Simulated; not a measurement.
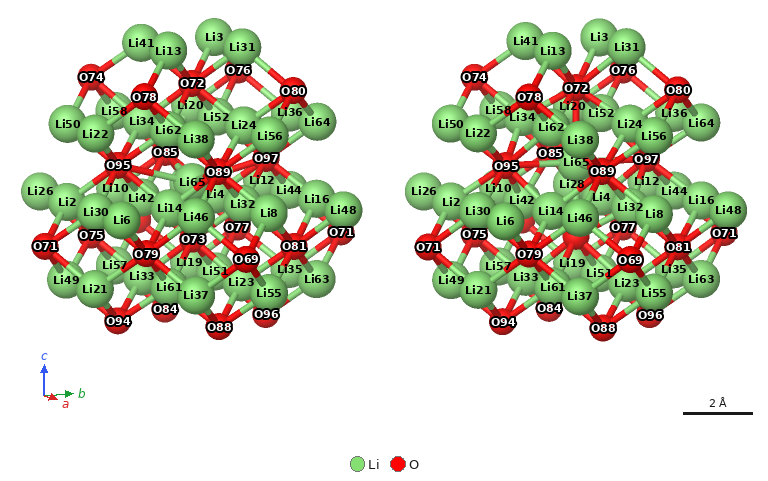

Two geometries of a defect cell of composition Li$_{65}$O$_{32}$, drawn at one scale. One is the start of a relaxation, the other its converged end. A ball-and-stick model of the atoms within 5.0 Å of the atom that moves most (axes of the cell of the calculation (origin shifted)), seen slightly off an axis.

Computed with DFT, PBEsol, PAW, plane waves. Settings: plane-wave cutoff 420 eV; k-point mesh 1 × 1 × 1; mesh shifted by (0.25, 0.25, 0.25); collinear spin; atoms relaxed in a fixed cell; force threshold 0.03 eV/Å; at most 80 steps.

**Which of the two is the end point?**

The right one is the relaxed one. The energy falls by 2.609 eV per cell of the calculation in 5 geometry steps. The largest force component goes from 3.3 to 0.023 eV/Å. The atom that moves furthest is Li65 (0.58 Å along +c). Largest moves by element: Li 0.58 Å, O 0.12 Å. The lattice vectors keep their values. Among the contacts that change: Li65–O72 2.894 → 2.194 Å, Li65–O73 1.667 → 2.167 Å, Li4–Li65 1.692 → 2.112 Å, Li14–Li65 1.714 → 2.114 Å. New bonds form, among them: Li65–O72 (2.89 → 2.19 Å). Bond angles that change, for instance: O85–Li65–O89 150.8° → 179.4°, O73–Li65–O85 105.4° → 90.3°, O73–Li65–O89 103.8° → 90.3°. The program noted that the starting moments weren't kept. The run took 5 s on 1 × NVIDIA GB200 with 8 threads of Arm Neoverse-V2, peak memory 1.8 GiB.
